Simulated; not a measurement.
**Run report: CH$_{6}$B, molecular dynamics (part 1 of 3)**

CH$_{6}$B, multiplicity 2, computed with UKS B3LYP-D4/def2-SVP.

It belongs to a series of runs on one base structure; here: dynamics from the highest image of the converged band.

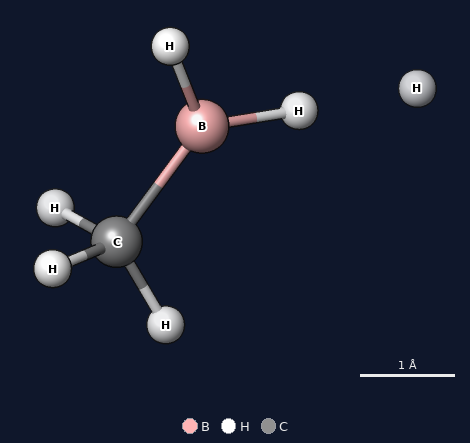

The starting structure (ball-and-stick view, seen at a tilt). Bond lengths as drawn: B–C 1.56 Å, B–H 1.21 Å and C–H 1.10 to 1.11 Å.

Input:
```yaml
crystal:
  periodic: [false, false, false]
  atoms:
    - { symbol: B, position_ang: [0.077339, 0.043272, -0.235981] }
    - { symbol: H, position_ang: [0.261929, 0.325486, 0.926019] }
    - { symbol: H, position_ang: [1.028825, -0.319296, -0.888862] }
    - { symbol: C, position_ang: [-1.354797, 0.062726, -0.845195] }
    - { symbol: H, position_ang: [-1.733889, -0.962961, -0.6329] }
    - { symbol: H, position_ang: [-2.062582, 0.749931, -0.356344] }
    - { symbol: H, position_ang: [-1.398916, 0.178791, -1.939068] }
    - { symbol: H, position_ang: [-0.292509, -0.077948, 3.461631] }
magnetization:
  spin_polarized: true
  initial_magnetization: 1
basis:
  gaussian: { orbitals: def2-SVP }
hamiltonian:
  xc: b3lyp
  dispersion: d4
md:
  timestep: 0.5
  n_steps: 200
  ensemble: nve
  temperature: 100.0
  initial_velocities: maxwell_boltzmann
  seed: 2263
```

Launch command:
```bash
dft run input.yaml --threads 1 --pin off --max-ram 2048MiB --backend cpu --events-out ev --progress --plain --runs-dir out
```

What the program printed:
```
Engine: dft, aarch64-unknown-linux-gnu
Functional definition: B3LYP
  parameter a0 = 0.2
  parameter ax = 0.72
  parameter ac = 0.81
  exchange = (1 - a0 - ax)*slater_x + ax*b88_x + a0*exact_x
  correlation = (1 - ac)*vwn_rpa_c + ac*lyp_c
653 factors; integrals over basis functions are off by at most 4.1e-4 eV
mean field evaluation 1: about -1802.2093 eV, gradient 3.0e1 eV
mean field evaluation 2: about -1800.8232 eV, gradient 3.3e1 eV
mean field evaluation 4: about -1806.7814 eV, gradient 4.4e-1 eV
mean field evaluation 8: about -1806.7938 eV, gradient 9.3e-3 eV
mean field -1806.79384182 eV, -66.3984489980 hartree, gradient 4.6e-5 eV, S^2 0.750093; 0 other end points of the search recorded, 0 dependent functions left out
the calculation of the forces begins
reference -1806.79409691 eV, -66.3984583724 hartree; 9, 8 occupied and 49, 50 virtual orbitals, 653 factors
md step     0: t =     0.00 fs  T =   100.0 K  F+E_penalty+E_count = -1806.90301431 eV  E_kin = 0.077556 eV  conserved = -1806.82545831 eV  (24 SCF iters)
these checks for a lower state are left out or cut short: starts, cluster_reference, orbital_swaps, neighbouring_geometries, increment
653 factors; integrals over basis functions are off by at most 4.0e-4 eV
mean field evaluation 16: about -1806.7810 eV, gradient 2.6e-1 eV
mean field -1806.79259343 eV, -66.3984031207 hartree, gradient 2.6e-5 eV, S^2 0.750090; 0 other end points of the search recorded, 0 dependent functions left out
the calculation of the forces begins
reference -1806.79284862 eV, -66.3984124986 hartree; 9, 8 occupied and 49, 50 virtual orbitals, 653 factors
md step     1: t =     0.50 fs  T =    98.4 K  F+E_penalty+E_count = -1806.90175977 eV  E_kin = 0.076317 eV  conserved = -1806.82544274 eV  (22 SCF iters)
[... from here on the SCF iterations and repeated set-up lines of each step are left out, up to the last step ...]
md step     2: t =     1.00 fs  T =    93.9 K  F+E_penalty+E_count = -1806.89820403 eV  E_kin = 0.072803 eV  conserved = -1806.82540075 eV  (22 SCF iters)
md step     3: t =     1.50 fs  T =    87.2 K  F+E_penalty+E_count = -1806.89300367 eV  E_kin = 0.067660 eV  conserved = -1806.82534323 eV  (22 SCF iters)
md step     4: t =     2.00 fs  T =    79.6 K  F+E_penalty+E_count = -1806.88705840 eV  E_kin = 0.061773 eV  conserved = -1806.82528554 eV  (22 SCF iters)
md step     5: t =     2.50 fs  T =    72.2 K  F+E_penalty+E_count = -1806.88127208 eV  E_kin = 0.056030 eV  conserved = -1806.82524247 eV  (22 SCF iters)
md step     6: t =     3.00 fs  T =    65.9 K  F+E_penalty+E_count = -1806.87632316 eV  E_kin = 0.051100 eV  conserved = -1806.82522310 eV  (22 SCF iters)
md step     7: t =     3.50 fs  T =    61.0 K  F+E_penalty+E_count = -1806.87252262 eV  E_kin = 0.047295 eV  conserved = -1806.82522799 eV  (23 SCF iters)
md step     8: t =     4.00 fs  T =    57.4 K  F+E_penalty+E_count = -1806.86980337 eV  E_kin = 0.044554 eV  conserved = -1806.82524973 eV  (22 SCF iters)
md step     9: t =     4.50 fs  T =    54.9 K  F+E_penalty+E_count = -1806.86783326 eV  E_kin = 0.042557 eV  conserved = -1806.82527647 eV  (23 SCF iters)
md step    10: t =     5.00 fs  T =    52.7 K  F+E_penalty+E_count = -1806.86619807 eV  E_kin = 0.040901 eV  conserved = -1806.82529660 eV  (22 SCF iters)
md step    11: t =     5.50 fs  T =    50.6 K  F+E_penalty+E_count = -1806.86458284 eV  E_kin = 0.039280 eV  conserved = -1806.82530253 eV  (22 SCF iters)
md step    12: t =     6.00 fs  T =    48.5 K  F+E_penalty+E_count = -1806.86289190 eV  E_kin = 0.037599 eV  conserved = -1806.82529251 eV  (23 SCF iters)
md step    13: t =     6.50 fs  T =    46.4 K  F+E_penalty+E_count = -1806.86127884 eV  E_kin = 0.036009 eV  conserved = -1806.82527027 eV  (23 SCF iters)
md step    14: t =     7.00 fs  T =    44.9 K  F+E_penalty+E_count = -1806.86008997 eV  E_kin = 0.034847 eV  conserved = -1806.82524323 eV  (23 SCF iters)
md step    15: t =     7.50 fs  T =    44.5 K  F+E_penalty+E_count = -1806.85974836 eV  E_kin = 0.034528 eV  conserved = -1806.82522015 eV  (22 SCF iters)
md step    16: t =     8.00 fs  T =    45.7 K  F+E_penalty+E_count = -1806.86061570 eV  E_kin = 0.035407 eV  conserved = -1806.82520879 eV  (22 SCF iters)
md step    17: t =     8.50 fs  T =    48.6 K  F+E_penalty+E_count = -1806.86286944 eV  E_kin = 0.037655 eV  conserved = -1806.82521403 eV  (21 SCF iters)
md step    18: t =     9.00 fs  T =    53.1 K  F+E_penalty+E_count = -1806.86642548 eV  E_kin = 0.041189 eV  conserved = -1806.82523664 eV  (22 SCF iters)
md step    19: t =     9.50 fs  T =    58.9 K  F+E_penalty+E_count = -1806.87092576 eV  E_kin = 0.045653 eV  conserved = -1806.82527302 eV  (23 SCF iters)
md step    20: t =    10.00 fs  T =    65.1 K  F+E_penalty+E_count = -1806.87579543 eV  E_kin = 0.050480 eV  conserved = -1806.82531589 eV  (22 SCF iters)
md step    21: t =    10.50 fs  T =    70.9 K  F+E_penalty+E_count = -1806.88035765 eV  E_kin = 0.055002 eV  conserved = -1806.82535609 eV  (25 SCF iters)
md step    22: t =    11.00 fs  T =    75.5 K  F+E_penalty+E_count = -1806.88397761 eV  E_kin = 0.058593 eV  conserved = -1806.82538506 eV  (22 SCF iters)
md step    23: t =    11.50 fs  T =    78.4 K  F+E_penalty+E_count = -1806.88619619 eV  E_kin = 0.060799 eV  conserved = -1806.82539743 eV  (22 SCF iters)
md step    24: t =    12.00 fs  T =    79.2 K  F+E_penalty+E_count = -1806.88681379 eV  E_kin = 0.061421 eV  conserved = -1806.82539260 eV  (23 SCF iters)
md step    25: t =    12.50 fs  T =    78.0 K  F+E_penalty+E_count = -1806.88589982 eV  E_kin = 0.060525 eV  conserved = -1806.82537465 eV  (22 SCF iters)
md step    26: t =    13.00 fs  T =    75.3 K  F+E_penalty+E_count = -1806.88373044 eV  E_kin = 0.058380 eV  conserved = -1806.82535034 eV  (22 SCF iters)
md step    27: t =    13.50 fs  T =    71.4 K  F+E_penalty+E_count = -1806.88068425 eV  E_kin = 0.055358 eV  conserved = -1806.82532628 eV  (22 SCF iters)
md step    28: t =    14.00 fs  T =    66.8 K  F+E_penalty+E_count = -1806.87713993 eV  E_kin = 0.051833 eV  conserved = -1806.82530650 eV  (22 SCF iters)
md step    29: t =    14.50 fs  T =    62.0 K  F+E_penalty+E_count = -1806.87341213 eV  E_kin = 0.048120 eV  conserved = -1806.82529174 eV  (22 SCF iters)
md step    30: t =    15.00 fs  T =    57.3 K  F+E_penalty+E_count = -1806.86973784 eV  E_kin = 0.044457 eV  conserved = -1806.82528038 eV  (22 SCF iters)
md step    31: t =    15.50 fs  T =    52.9 K  F+E_penalty+E_count = -1806.86629986 eV  E_kin = 0.041030 eV  conserved = -1806.82527016 eV  (22 SCF iters)
md step    32: t =    16.00 fs  T =    49.0 K  F+E_penalty+E_count = -1806.86326134 eV  E_kin = 0.038002 eV  conserved = -1806.82525967 eV  (23 SCF iters)
md step    33: t =    16.50 fs  T =    45.8 K  F+E_penalty+E_count = -1806.86078857 eV  E_kin = 0.035540 eV  conserved = -1806.82524890 eV  (22 SCF iters)
md step    34: t =    17.00 fs  T =    43.6 K  F+E_penalty+E_count = -1806.85905216 eV  E_kin = 0.033813 eV  conserved = -1806.82523905 eV  (22 SCF iters)
md step    35: t =    17.50 fs  T =    42.5 K  F+E_penalty+E_count = -1806.85820927 eV  E_kin = 0.032977 eV  conserved = -1806.82523189 eV  (22 SCF iters)
md step    36: t =    18.00 fs  T =    42.7 K  F+E_penalty+E_count = -1806.85837534 eV  E_kin = 0.033146 eV  conserved = -1806.82522924 eV  (22 SCF iters)
md step    37: t =    18.50 fs  T =    44.3 K  F+E_penalty+E_count = -1806.85959472 eV  E_kin = 0.034362 eV  conserved = -1806.82523250 eV  (22 SCF iters)
md step    38: t =    19.00 fs  T =    47.2 K  F+E_penalty+E_count = -1806.86181777 eV  E_kin = 0.036575 eV  conserved = -1806.82524232 eV  (21 SCF iters)
md step    39: t =    19.50 fs  T =    51.1 K  F+E_penalty+E_count = -1806.86489081 eV  E_kin = 0.039633 eV  conserved = -1806.82525821 eV  (22 SCF iters)
md step    40: t =    20.00 fs  T =    55.8 K  F+E_penalty+E_count = -1806.86856422 eV  E_kin = 0.043286 eV  conserved = -1806.82527833 eV  (22 SCF iters)
md step    41: t =    20.50 fs  T =    60.9 K  F+E_penalty+E_count = -1806.87252220 eV  E_kin = 0.047223 eV  conserved = -1806.82529960 eV  (22 SCF iters)
md step    42: t =    21.00 fs  T =    65.9 K  F+E_penalty+E_count = -1806.87643199 eV  E_kin = 0.051114 eV  conserved = -1806.82531825 eV  (22 SCF iters)
md step    43: t =    21.50 fs  T =    70.5 K  F+E_penalty+E_count = -1806.88000307 eV  E_kin = 0.054672 eV  conserved = -1806.82533095 eV  (22 SCF iters)
md step    44: t =    22.00 fs  T =    74.4 K  F+E_penalty+E_count = -1806.88303812 eV  E_kin = 0.057702 eV  conserved = -1806.82533618 eV  (26 SCF iters)
md step    45: t =    22.50 fs  T =    77.5 K  F+E_penalty+E_count = -1806.88545474 eV  E_kin = 0.060119 eV  conserved = -1806.82533532 eV  (23 SCF iters)
md step    46: t =    23.00 fs  T =    79.9 K  F+E_penalty+E_count = -1806.88726289 eV  E_kin = 0.061930 eV  conserved = -1806.82533249 eV  (22 SCF iters)
md step    47: t =    23.50 fs  T =    81.4 K  F+E_penalty+E_count = -1806.88850076 eV  E_kin = 0.063168 eV  conserved = -1806.82533297 eV  (22 SCF iters)
md step    48: t =    24.00 fs  T =    82.3 K  F+E_penalty+E_count = -1806.88915470 eV  E_kin = 0.063814 eV  conserved = -1806.82534047 eV  (22 SCF iters)
md step    49: t =    24.50 fs  T =    82.2 K  F+E_penalty+E_count = -1806.88910379 eV  E_kin = 0.063749 eV  conserved = -1806.82535477 eV  (22 SCF iters)
md step    50: t =    25.00 fs  T =    80.9 K  F+E_penalty+E_count = -1806.88812533 eV  E_kin = 0.062754 eV  conserved = -1806.82537095 eV  (23 SCF iters)
md step    51: t =    25.50 fs  T =    78.1 K  F+E_penalty+E_count = -1806.88597154 eV  E_kin = 0.060590 eV  conserved = -1806.82538107 eV  (21 SCF iters)
md step    52: t =    26.00 fs  T =    73.6 K  F+E_penalty+E_count = -1806.88249205 eV  E_kin = 0.057115 eV  conserved = -1806.82537743 eV  (22 SCF iters)
md step    53: t =    26.50 fs  T =    67.6 K  F+E_penalty+E_count = -1806.87775203 eV  E_kin = 0.052396 eV  conserved = -1806.82535599 eV  (23 SCF iters)
md step    54: t =    27.00 fs  T =    60.3 K  F+E_penalty+E_count = -1806.87209415 eV  E_kin = 0.046776 eV  conserved = -1806.82531828 eV  (22 SCF iters)
md step    55: t =    27.50 fs  T =    52.7 K  F+E_penalty+E_count = -1806.86611465 eV  E_kin = 0.040843 eV  conserved = -1806.82527118 eV  (22 SCF iters)
md step    56: t =    28.00 fs  T =    45.6 K  F+E_penalty+E_count = -1806.86055628 eV  E_kin = 0.035331 eV  conserved = -1806.82522482 eV  (22 SCF iters)
md step    57: t =    28.50 fs  T =    39.9 K  F+E_penalty+E_count = -1806.85615009 eV  E_kin = 0.030961 eV  conserved = -1806.82518957 eV  (22 SCF iters)
md step    58: t =    29.00 fs  T =    36.5 K  F+E_penalty+E_count = -1806.85345259 eV  E_kin = 0.028279 eV  conserved = -1806.82517318 eV  (21 SCF iters)
md step    59: t =    29.50 fs  T =    35.5 K  F+E_penalty+E_count = -1806.85272343 eV  E_kin = 0.027545 eV  conserved = -1806.82517882 eV  (22 SCF iters)
md step    60: t =    30.00 fs  T =    37.0 K  F+E_penalty+E_count = -1806.85387457 eV  E_kin = 0.028670 eV  conserved = -1806.82520450 eV  (22 SCF iters)
md step    61: t =    30.50 fs  T =    40.3 K  F+E_penalty+E_count = -1806.85650125 eV  E_kin = 0.031258 eV  conserved = -1806.82524367 eV  (22 SCF iters)
md step    62: t =    31.00 fs  T =    44.7 K  F+E_penalty+E_count = -1806.85998496 eV  E_kin = 0.034698 eV  conserved = -1806.82528692 eV  (22 SCF iters)
md step    63: t =    31.50 fs  T =    49.4 K  F+E_penalty+E_count = -1806.86364245 eV  E_kin = 0.038318 eV  conserved = -1806.82532422 eV  (22 SCF iters)
md step    64: t =    32.00 fs  T =    53.6 K  F+E_penalty+E_count = -1806.86688437 eV  E_kin = 0.041537 eV  conserved = -1806.82534734 eV  (22 SCF iters)
md step    65: t =    32.50 fs  T =    56.7 K  F+E_penalty+E_count = -1806.86934420 eV  E_kin = 0.043992 eV  conserved = -1806.82535224 eV  (22 SCF iters)
md step    66: t =    33.00 fs  T =    58.8 K  F+E_penalty+E_count = -1806.87094153 eV  E_kin = 0.045601 eV  conserved = -1806.82534035 eV  (22 SCF iters)
md step    67: t =    33.50 fs  T =    60.0 K  F+E_penalty+E_count = -1806.87185871 eV  E_kin = 0.046540 eV  conserved = -1806.82531846 eV  (22 SCF iters)
md step    68: t =    34.00 fs  T =    60.8 K  F+E_penalty+E_count = -1806.87243427 eV  E_kin = 0.047138 eV  conserved = -1806.82529666 eV  (25 SCF iters)
md step    69: t =    34.50 fs  T =    61.5 K  F+E_penalty+E_count = -1806.87300580 eV  E_kin = 0.047721 eV  conserved = -1806.82528478 eV  (22 SCF iters)
md step    70: t =    35.00 fs  T =    62.5 K  F+E_penalty+E_count = -1806.87375721 eV  E_kin = 0.048468 eV  conserved = -1806.82528872 eV  (22 SCF iters)
md step    71: t =    35.50 fs  T =    63.6 K  F+E_penalty+E_count = -1806.87462725 eV  E_kin = 0.049319 eV  conserved = -1806.82530816 eV  (23 SCF iters)
md step    72: t =    36.00 fs  T =    64.4 K  F+E_penalty+E_count = -1806.87531361 eV  E_kin = 0.049977 eV  conserved = -1806.82533687 eV  (22 SCF iters)
md step    73: t =    36.50 fs  T =    64.5 K  F+E_penalty+E_count = -1806.87536925 eV  E_kin = 0.050004 eV  conserved = -1806.82536510 eV  (22 SCF iters)
md step    74: t =    37.00 fs  T =    63.1 K  F+E_penalty+E_count = -1806.87435381 eV  E_kin = 0.048971 eV  conserved = -1806.82538304 eV  (23 SCF iters)
md step    75: t =    37.50 fs  T =    60.1 K  F+E_penalty+E_count = -1806.87198739 eV  E_kin = 0.046604 eV  conserved = -1806.82538375 eV  (23 SCF iters)
md step    76: t =    38.00 fs  T =    55.3 K  F+E_penalty+E_count = -1806.86826033 eV  E_kin = 0.042895 eV  conserved = -1806.82536484 eV  (23 SCF iters)
md step    77: t =    38.50 fs  T =    49.2 K  F+E_penalty+E_count = -1806.86347187 eV  E_kin = 0.038143 eV  conserved = -1806.82532875 eV  (22 SCF iters)
md step    78: t =    39.00 fs  T =    42.4 K  F+E_penalty+E_count = -1806.85819240 eV  E_kin = 0.032910 eV  conserved = -1806.82528195 eV  (22 SCF iters)
md step    79: t =    39.50 fs  T =    36.0 K  F+E_penalty+E_count = -1806.85316124 eV  E_kin = 0.027928 eV  conserved = -1806.82523348 eV  (22 SCF iters)
md step    80: t =    40.00 fs  T =    30.9 K  F+E_penalty+E_count = -1806.84914351 eV  E_kin = 0.023950 eV  conserved = -1806.82519305 eV  (22 SCF iters)
md step    81: t =    40.50 fs  T =    27.9 K  F+E_penalty+E_count = -1806.84677672 eV  E_kin = 0.021608 eV  conserved = -1806.82516890 eV  (21 SCF iters)
md step    82: t =    41.00 fs  T =    27.4 K  F+E_penalty+E_count = -1806.84644115 eV  E_kin = 0.021275 eV  conserved = -1806.82516584 eV  (22 SCF iters)
md step    83: t =    41.50 fs  T =    29.7 K  F+E_penalty+E_count = -1806.84818491 eV  E_kin = 0.023001 eV  conserved = -1806.82518392 eV  (22 SCF iters)
md step    84: t =    42.00 fs  T =    34.2 K  F+E_penalty+E_count = -1806.85172457 eV  E_kin = 0.026506 eV  conserved = -1806.82521817 eV  (21 SCF iters)
md step    85: t =    42.50 fs  T =    40.3 K  F+E_penalty+E_count = -1806.85652340 eV  E_kin = 0.031263 eV  conserved = -1806.82525994 eV  (23 SCF iters)
md step    86: t =    43.00 fs  T =    47.2 K  F+E_penalty+E_count = -1806.86192667 eV  E_kin = 0.036627 eV  conserved = -1806.82529942 eV  (23 SCF iters)
md step    87: t =    43.50 fs  T =    54.1 K  F+E_penalty+E_count = -1806.86731446 eV  E_kin = 0.041986 eV  conserved = -1806.82532865 eV  (23 SCF iters)
md step    88: t =    44.00 fs  T =    60.4 K  F+E_penalty+E_count = -1806.87222492 eV  E_kin = 0.046881 eV  conserved = -1806.82534399 eV  (22 SCF iters)
md step    89: t =    44.50 fs  T =    65.8 K  F+E_penalty+E_count = -1806.87641148 eV  E_kin = 0.051065 eV  conserved = -1806.82534683 eV  (22 SCF iters)
md step    90: t =    45.00 fs  T =    70.2 K  F+E_penalty+E_count = -1806.87982264 eV  E_kin = 0.054480 eV  conserved = -1806.82534230 eV  (23 SCF iters)
md step    91: t =    45.50 fs  T =    73.7 K  F+E_penalty+E_count = -1806.88252378 eV  E_kin = 0.057187 eV  conserved = -1806.82533666 eV  (25 SCF iters)
md step    92: t =    46.00 fs  T =    76.4 K  F+E_penalty+E_count = -1806.88460145 eV  E_kin = 0.059267 eV  conserved = -1806.82533451 eV  (22 SCF iters)
md step    93: t =    46.50 fs  T =    78.3 K  F+E_penalty+E_count = -1806.88609171 eV  E_kin = 0.060754 eV  conserved = -1806.82533734 eV  (22 SCF iters)
md step    94: t =    47.00 fs  T =    79.4 K  F+E_penalty+E_count = -1806.88695582 eV  E_kin = 0.061612 eV  conserved = -1806.82534363 eV  (22 SCF iters)
md step    95: t =    47.50 fs  T =    79.6 K  F+E_penalty+E_count = -1806.88710159 eV  E_kin = 0.061751 eV  conserved = -1806.82535029 eV  (23 SCF iters)
md step    96: t =    48.00 fs  T =    78.8 K  F+E_penalty+E_count = -1806.88643022 eV  E_kin = 0.061076 eV  conserved = -1806.82535416 eV  (23 SCF iters)
md step    97: t =    48.50 fs  T =    76.8 K  F+E_penalty+E_count = -1806.88488512 eV  E_kin = 0.059532 eV  conserved = -1806.82535309 eV  (22 SCF iters)
md step    98: t =    49.00 fs  T =    73.7 K  F+E_penalty+E_count = -1806.88248600 eV  E_kin = 0.057140 eV  conserved = -1806.82534625 eV  (22 SCF iters)
md step    99: t =    49.50 fs  T =    69.6 K  F+E_penalty+E_count = -1806.87934247 eV  E_kin = 0.054008 eV  conserved = -1806.82533399 eV  (22 SCF iters)
md step   100: t =    50.00 fs  T =    64.9 K  F+E_penalty+E_count = -1806.87564911 eV  E_kin = 0.050332 eV  conserved = -1806.82531750 eV  (22 SCF iters)
md step   101: t =    50.50 fs  T =    59.8 K  F+E_penalty+E_count = -1806.87166688 eV  E_kin = 0.046368 eV  conserved = -1806.82529847 eV  (23 SCF iters)
md step   102: t =    51.00 fs  T =    54.7 K  F+E_penalty+E_count = -1806.86769617 eV  E_kin = 0.042417 eV  conserved = -1806.82527883 eV  (23 SCF iters)
md step   103: t =    51.50 fs  T =    50.0 K  F+E_penalty+E_count = -1806.86404636 eV  E_kin = 0.038786 eV  conserved = -1806.82526049 eV  (22 SCF iters)
md step   104: t =    52.00 fs  T =    46.1 K  F+E_penalty+E_count = -1806.86100597 eV  E_kin = 0.035761 eV  conserved = -1806.82524509 eV  (21 SCF iters)
md step   105: t =    52.50 fs  T =    43.3 K  F+E_penalty+E_count = -1806.85881754 eV  E_kin = 0.033584 eV  conserved = -1806.82523378 eV  (22 SCF iters)
md step   106: t =    53.00 fs  T =    41.8 K  F+E_penalty+E_count = -1806.85765993 eV  E_kin = 0.032433 eV  conserved = -1806.82522717 eV  (22 SCF iters)
md step   107: t =    53.50 fs  T =    41.8 K  F+E_penalty+E_count = -1806.85763874 eV  E_kin = 0.032413 eV  conserved = -1806.82522551 eV  (22 SCF iters)
```

Run time: the B3LYP-D4/def2-SVP dynamics run behind this (8 atoms in its input) took 5.8 min of wall time on one thread of Arm Neoverse V1, with a peak memory of 0.12 GiB. The host was shared with other jobs. The program was a development build.
